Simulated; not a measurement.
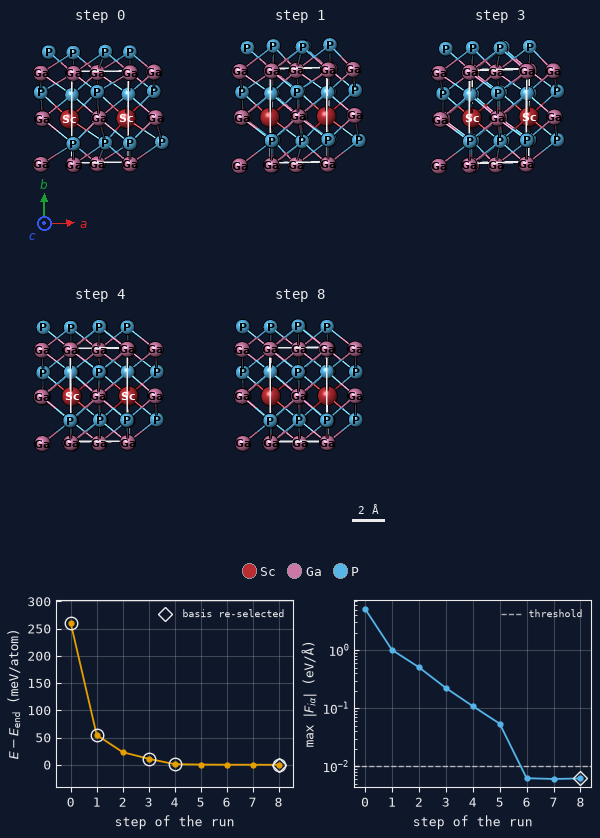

Frames of a relaxation of crystalline ScGa3P4 (built on the CaCd3O4-65 type type), marked on the history of the run. A ball-and-stick model of the cell of the calculation, reduced to other axes, seen along the c axis. Lengths and directions refer to the drawn axes.

Case: shaken.

Computed with DFT, PBEsol, plane waves, PAW. Settings: plane-wave cutoff 420 eV; k-point mesh 4 × 4 × 6; occupations fermi dirac; smearing width 0.05 eV; no spin polarisation; cell and atoms relaxed; force threshold 0.01 eV/Å; at most 120 steps.

> Describe the path.

After 7 accepted moves (8 points after the start) the energy has fallen by 260 meV per atom. Largest force component: 5.1 eV/Å at the start, 0.0062 eV/Å at the end. The pressure goes from 10.67 to 0.00 GPa. At 1 point the geometry stayed and the basis and grid were re-selected for the new cell (energy shift of 0.2 meV per atom at most each time). The atom that moves furthest relative to the cell is a P atom (0.41 Å roughly along [−3 0 1]). Largest moves by element: P 0.41 Å, Ga 0.25 Å, Sc 0.15 Å. The volume changes by +2.9 %, with a 3.607 → 3.611 Å (+0.1 %), b 6.151 → 6.311 Å (+2.6 %), c 6.321 → 6.316 Å (−0.1 %), α 71.2° → 71.5°, β 88.7° → 90.0°, γ 89.1° → 90.0°. Near-neighbour distances that change, for instance: P–P 2.995 → 3.538 Å, Ga–P 2.143 → 2.551 Å, Ga–P 2.054 → 2.454 Å, P–Sc 2.222 → 2.611 Å. Bond angles that change, for instance: Ga–P–Ga 158.6° → 178.4°, Sc–P–Ga 162.0° → 178.7°, Ga–P–Ga 106.2° → 90.6°. Within 0.06 Å the space group is P1 at the start and Cmmm at the end; at a tighter tolerance it can be lower. The run took 76 s on 4 threads of Arm Neoverse V1 (shared host), peak memory 0.59 GiB. Energy changes below include the shifts from bases selected anew. From step 0 to 1: a P atom moves most (0.20 Å), volume +2.9 %, energy −206 meV per atom. From step 1 to 3: the Sc atom moves most (0.16 Å), volume +0.7 %, energy −43.7 meV per atom. From step 3 to 4: a Ga atom moves most (0.19 Å), volume −1.2 %, energy −9.9 meV per atom. From step 4 to 8: Sc and Ga atoms move most (0.04 Å), volume +0.5 %, energy −1.1 meV per atom.

```
step  E − E(0), meV/atom  largest force component, eV/Å  pressure, GPa  volume, Å³/atom                      note
   0                0.00                         5.1225          10.67           16.589                          
   1             -205.57                         1.0095           2.74           17.064                          
   2             -237.14                         0.5075           1.10           17.179                          
   3             -249.29                         0.2231           0.37           17.189                          
   4             -259.20                         0.1088           0.48           16.981                          
   5             -259.85                         0.0543          -0.63           17.172                          
   6             -260.17                         0.0063           0.04           17.056                          
   7             -260.18                         0.0061          -0.01           17.063                          
   8             -260.33                         0.0062           0.00           17.063  same geometry, new basis
```
